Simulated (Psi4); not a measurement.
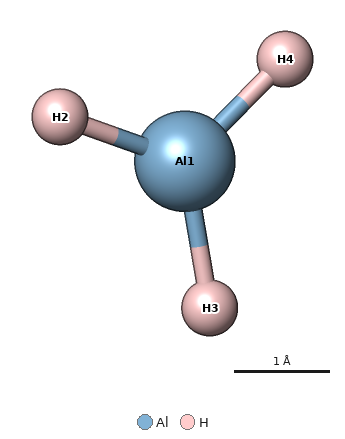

Fig. 1: The structure as given in the input (ball-and-stick view, seen at a tilt; atoms are numbered from 1 in the order of the input). Sticks mark near contacts.

## Molecular dynamics of AlH3 (part 1 of 2)

System: AlH3.
Method: TPSS/def2-TZVP, RKS, dispersion D3(BJ) (Psi4 1.11).

The geometry comes from this level: PBE0-D4/def2-TZVP.

The program's output
```
gradient() will perform analytic gradient computation.

   => Loading Basis Set <=

    Name: DEF2-TZVP
    Role: ORBITAL
    Keyword: BASIS

   => TPSS-D3(BJ): Empirical Dispersion <=

        s6 =       1.000000
        s8 =       1.943500
        a1 =       0.453500
        a2 =       4.475200

         ---------------------------------------------------------
                                   SCF
                              RKS Reference
                        1 Threads,   1525 MiB Core
         ---------------------------------------------------------

  ==> Geometry <==

    Molecular point group: c1
    Full point group: C1

    Geometry (in Angstrom), charge = 0, multiplicity = 1:

       Center              X                  Y                   Z               Mass
    ------------   -----------------  -----------------  -----------------  -----------------
         AL          -0.005382725060    -0.003407918922     0.008026184692    26.981538530000
         H            0.760751143072     0.755425817679     1.176030435653     1.007825032230
         H           -1.256630856868    -0.936558581606     0.198588681534     1.007825032230
         H            0.639986278879     0.272369727456    -1.589496506211     1.007825032230

  Running in c1 symmetry.

  Rotational constants: A =      4.30375  B =      4.02597  C =      2.08013 [cm^-1]
  Rotational constants: A = 129023.26998  B = 120695.45177  C =  62360.64190 [MHz]
  Nuclear repulsion =   13.205780907234212

  Charge       = 0
  Multiplicity = 1
  Electrons    = 16
  Nalpha       = 8
  Nbeta        = 8

  ==> Algorithm <==

  SCF Algorithm Type is DF.
  DIIS enabled.
  MOM disabled.
  Fractional occupation disabled.
  Guess Type is SAD.
  Energy threshold   = 1.00e-08
  Density threshold  = 1.00e-08
  Integral threshold = 1.00e-12

  ==> Primary Basis <==

  Basis Set: DEF2-TZVP
    Blend: DEF2-TZVP
    Number of shells: 25
    Number of basis functions: 55
    Number of Cartesian functions: 60
    Spherical Harmonics?: true
    Max angular momentum: 3

  ==> DFT Potential <==

   => LibXC <=

    Version 7.1.2

   => Composite Functional: TPSS-D3BJ2B <=

    TPSS Meta-GGA XC Functional

    Deriv               =              1
    GGA                 =           TRUE
    Meta                =           TRUE

    Exchange Hybrid     =          FALSE
    MP2 Hybrid          =          FALSE

   => Exchange Functionals <=

    1.0000   XC_MGGA_X_TPSS

   => Correlation Functionals <=

    1.0000   XC_MGGA_C_TPSS

   => LibXC Density Thresholds  <==

    XC_MGGA_C_TPSS:  1.00E-15
    XC_MGGA_X_TPSS:  1.00E-15

   => Molecular Quadrature <=

    Radial Scheme          =       TREUTLER
    Pruning Scheme         =           NONE
    Nuclear Scheme         =       TREUTLER

    Blocking Scheme        =         OCTREE
    BS radius alpha        =              1
    Pruning alpha          =              1
    Radial Points          =             75
    Spherical Points       =            302
    Total Points           =          87823
    Total Blocks           =            708
    Max Points             =            256
    Max Functions          =             55
    Weights Tolerance      =       1.00E-15

   => Loading Basis Set <=

    Name: (DEF2-TZVP AUX)
    Role: JKFIT
    Keyword: DF_BASIS_SCF

  ==> Integral Setup <==

  DFHelper Memory: AOs need 0.005 GiB; user supplied 0.805 GiB.
  SCF_SUBTYPE=INCORE selected. In-core MEM_DF algorithm will be used.
  Using in-core AOs.

  ==> MemDFJK: Density-Fitted J/K Matrices <==

    J tasked:                   Yes
    K tasked:                    No
    wK tasked:                   No
    Memory [MiB]:               823
    Algorithm:                 Core
    Schwarz Cutoff:           1E-12
    Mask sparsity (%):       0.0000
    Fitting Condition:        1E-10

   => Auxiliary Basis Set <=

  Basis Set: (DEF2-TZVP AUX)
    Blend: DEF2-UNIVERSAL-JKFIT
    Number of shells: 56
    Number of basis functions: 182
    Number of Cartesian functions: 215
    Spherical Harmonics?: true
    Max angular momentum: 4

  Cached 100.0% of DFT collocation blocks in 0.313 [GiB].

  Minimum eigenvalue in the overlap matrix is 1.2506666564E-02.
  Reciprocal condition number of the overlap matrix is 2.9298674522E-03.
    Using symmetric orthogonalization.

  ==> Pre-Iterations <==

  SCF Guess: Superposition of Atomic Densities via on-the-fly atomic UHF (no occupation information).

   -------------------------
    Irrep   Nso     Nmo
   -------------------------
     A         55      55
   -------------------------
    Total      55      55
   -------------------------

  ==> Iterations <==

                           Total Energy        Delta E     RMS |[F,P]|

   @DF-RKS iter SAD:  -243.80440726596390   -2.43804e+02   0.00000e+00
   @DF-RKS iter   1:  -244.19330015678895   -3.88893e-01   4.75373e-03 ADIIS/DIIS
   @DF-RKS iter   2:  -244.22156180198630   -2.82616e-02   2.44844e-03 ADIIS/DIIS
   @DF-RKS iter   3:  -244.22663435227850   -5.07255e-03   2.68664e-04 ADIIS/DIIS
   @DF-RKS iter   4:  -244.22669770692622   -6.33546e-05   3.44982e-05 DIIS
   @DF-RKS iter   5:  -244.22670031959774   -2.61267e-06   8.53479e-06 DIIS
   @DF-RKS iter   6:  -244.22670053362879   -2.14031e-07   8.88397e-07 DIIS
   @DF-RKS iter   7:  -244.22670053641923   -2.79044e-09   2.42438e-07 DIIS
   @DF-RKS iter   8:  -244.22670053660724   -1.88010e-10   1.29712e-08 DIIS
   @DF-RKS iter   9:  -244.22670053660755   -3.12639e-13   3.45867e-09 DIIS
  Energy and wave function converged.

  ==> Post-Iterations <==

   Electrons on quadrature grid:
      Ntotal   =   16.0000024781 ; deviation = 2.478e-06

    Orbital Energies [Eh]
    ---------------------

    Doubly Occupied:

       1A    -55.627279     2A     -3.993278     3A     -2.569404
       4A     -2.558332     5A     -2.557317     6A     -0.383042
       7A     -0.285798     8A     -0.264965

    Virtual:

       9A     -0.086876    10A      0.010034    11A      0.024247
      12A      0.043639    13A      0.110594    14A      0.126688
      15A      0.130871    16A      0.151567    17A      0.162712
      18A      0.197259    19A      0.255531    20A      0.271571
      21A      0.286680    22A      0.352839    23A      0.431712
      24A      0.442641    25A      0.639950    26A      0.681752
      27A      0.681953    28A      0.695541    29A      0.702338
      30A      0.704540    31A      0.763648    32A      0.797812
      33A      0.810853    34A      0.850402    35A      0.884290
      36A      0.979852    37A      1.665410    38A      1.679776
      39A      1.691991    40A      1.805004    41A      1.824123
      42A      1.872691    43A      1.914188    44A      1.937285
      45A      2.155364    46A      2.162054    47A      2.210790
      48A      2.249382    49A      2.625914    50A      2.786084
      51A      2.841330    52A      7.066902    53A      9.040500
      54A      9.148858    55A      9.157217

    Final Occupation by Irrep:
              A
    DOCC [     8 ]
    NA   [     8 ]
    NB   [     8 ]

  @DF-RKS Final Energy:  -244.22670053660755

   => Energetics <=

    Nuclear Repulsion Energy =             13.2057809072342121
    One-Electron Energy =                -364.9217819594087473
    Two-Electron Energy =                 127.2324765689052981
    DFT Exchange-Correlation Energy =     -19.7418069097165620
    Empirical Dispersion Energy =          -0.0013691436217711
    VV10 Nonlocal Energy =                  0.0000000000000000
    Total Energy =                       -244.2267005366075523

Computation Completed

Properties will be evaluated at   0.000000,   0.000000,   0.000000 [a0]

Properties computed using the SCF density matrix

 Multipole Moments:

 ------------------------------------------------------------------------------------
     Multipole            Electronic (a.u.)      Nuclear  (a.u.)        Total (a.u.)
 ------------------------------------------------------------------------------------

 L = 1.  Multiply by 2.5417464519 to convert [e a0] to [Debye]
 Dipole X            :         -0.2560254            0.1400876           -0.1159379
 Dipole Y            :         -0.1591470            0.0886924           -0.0704546
 Dipole Z            :          0.3914575           -0.2088846            0.1825729
 Magnitude           :                                                    0.2274606

 ------------------------------------------------------------------------------------

	total time  =          4 seconds =       0.07 minutes

         ------------------------------------------------------------
                                   SCF GRAD
         ------------------------------------------------------------

  ==> Geometry <==

    Molecular point group: c1
    Full point group: C1

    Geometry (in Angstrom), charge = 0, multiplicity = 1:

       Center              X                  Y                   Z               Mass
    ------------   -----------------  -----------------  -----------------  -----------------
         AL          -0.005382725060    -0.003407918922     0.008026184692    26.981538530000
         H            0.760751143072     0.755425817679     1.176030435653     1.007825032230
         H           -1.256630856868    -0.936558581606     0.198588681534     1.007825032230
         H            0.639986278879     0.272369727456    -1.589496506211     1.007825032230

  Nuclear repulsion =   13.205780907234212

  ==> Basis Set <==

  Basis Set: DEF2-TZVP
    Blend: DEF2-TZVP
    Number of shells: 25
    Number of basis functions: 55
    Number of Cartesian functions: 60
    Spherical Harmonics?: true
    Max angular momentum: 3

  ==> DFJKGrad: Density-Fitted SCF Gradients <==

    Gradient:                    1
    J tasked:                  Yes
    K tasked:                   No
    wK tasked:                  No
    Integrals threads:           1
    Memory [MiB]:             1144
    Schwarz Cutoff:          1E-12
    Fitting Condition:       1E-10

   => Auxiliary Basis Set <=

  Basis Set: (DEF2-TZVP AUX)
    Blend: DEF2-UNIVERSAL-JKFIT
    Number of shells: 56
    Number of basis functions: 182
    Number of Cartesian functions: 215
    Spherical Harmonics?: true
    Max angular momentum: 4

  ==> DFT Potential <==

   => LibXC <=

    Version 7.1.2

   => Composite Functional: TPSS-D3BJ2B <=

    TPSS Meta-GGA XC Functional

    Deriv               =              1
    GGA                 =           TRUE
    Meta                =           TRUE

    Exchange Hybrid     =          FALSE
    MP2 Hybrid          =          FALSE

   => Exchange Functionals <=

    1.0000   XC_MGGA_X_TPSS

   => Correlation Functionals <=

    1.0000   XC_MGGA_C_TPSS

   => LibXC Density Thresholds  <==

    XC_MGGA_C_TPSS:  1.00E-15
    XC_MGGA_X_TPSS:  1.00E-15

   => Molecular Quadrature <=

    Radial Scheme          =       TREUTLER
    Pruning Scheme         =           NONE
    Nuclear Scheme         =       TREUTLER

    Blocking Scheme        =         OCTREE
    BS radius alpha        =              1
    Pruning alpha          =              1
    Radial Points          =             75
    Spherical Points       =            302
    Total Points           =          87823
    Total Blocks           =            708
    Max Points             =            256
    Max Functions          =             55
    Weights Tolerance      =       1.00E-15

  -Total Gradient:
     Atom            X                  Y                   Z
    ------   -----------------  -----------------  -----------------
       1       -0.016943089059    -0.009305613056     0.029435844721
       2        0.002901071419     0.002200788585    -0.001096724176
       3        0.001813267096     0.001258746039    -0.001757570344
       4        0.012223854882     0.005842731801    -0.026576408183

	total time  =          0 seconds =       0.00 minutes
```

Standard output
```
step   0  Epot   -6645.896957  Ekin  0.340085  Etot   -6645.556873 eV  T   657.8 K
step   1  Epot   -6645.861654  Ekin  0.306648  Etot   -6645.555007 eV  T   593.1 K
step   2  Epot   -6645.777295  Ekin  0.224968  Etot   -6645.552327 eV  T   435.1 K
step   3  Epot   -6645.683715  Ekin  0.133796  Etot   -6645.549919 eV  T   258.8 K
step   4  Epot   -6645.617706  Ekin  0.069086  Etot   -6645.548620 eV  T   133.6 K
step   5  Epot   -6645.599554  Ekin  0.050820  Etot   -6645.548734 eV  T    98.3 K
step   6  Epot   -6645.628072  Ekin  0.078216  Etot   -6645.549856 eV  T   151.3 K
step   7  Epot   -6645.686145  Ekin  0.134832  Etot   -6645.551313 eV  T   260.8 K
step   8  Epot   -6645.750641  Ekin  0.197884  Etot   -6645.552758 eV  T   382.7 K
step   9  Epot   -6645.798502  Ekin  0.244340  Etot   -6645.554162 eV  T   472.6 K
step  10  Epot   -6645.808553  Ekin  0.253193  Etot   -6645.555360 eV  T   489.7 K
step  11  Epot   -6645.766286  Ekin  0.211025  Etot   -6645.555261 eV  T   408.1 K
step  12  Epot   -6645.679663  Ekin  0.127115  Etot   -6645.552548 eV  T   245.9 K
step  13  Epot   -6645.595519  Ekin  0.047414  Etot   -6645.548105 eV  T    91.7 K
step  14  Epot   -6645.581058  Ekin  0.034589  Etot   -6645.546469 eV  T    66.9 K
step  15  Epot   -6645.659566  Ekin  0.109523  Etot   -6645.550044 eV  T   211.8 K
step  16  Epot   -6645.778352  Ekin  0.223320  Etot   -6645.555031 eV  T   431.9 K
step  17  Epot   -6645.860781  Ekin  0.303632  Etot   -6645.557149 eV  T   587.3 K
step  18  Epot   -6645.868830  Ekin  0.312730  Etot   -6645.556100 eV  T   604.8 K
step  19  Epot   -6645.813158  Ekin  0.259662  Etot   -6645.553496 eV  T   502.2 K
step  20  Epot   -6645.731132  Ekin  0.180350  Etot   -6645.550782 eV  T   348.8 K
step  21  Epot   -6645.662948  Ekin  0.113790  Etot   -6645.549157 eV  T   220.1 K
step  22  Epot   -6645.633843  Ekin  0.084904  Etot   -6645.548939 eV  T   164.2 K
step  23  Epot   -6645.647611  Ekin  0.097835  Etot   -6645.549776 eV  T   189.2 K
step  24  Epot   -6645.691566  Ekin  0.140601  Etot   -6645.550966 eV  T   271.9 K
step  25  Epot   -6645.747026  Ekin  0.194946  Etot   -6645.552079 eV  T   377.0 K
```

The Psi4 run behind this (4 atoms in its input) needed 1.9 min of wall time on one thread of Intel Xeon Platinum 8488C (Sapphire Rapids). The host was shared with other jobs, which can slow a run.
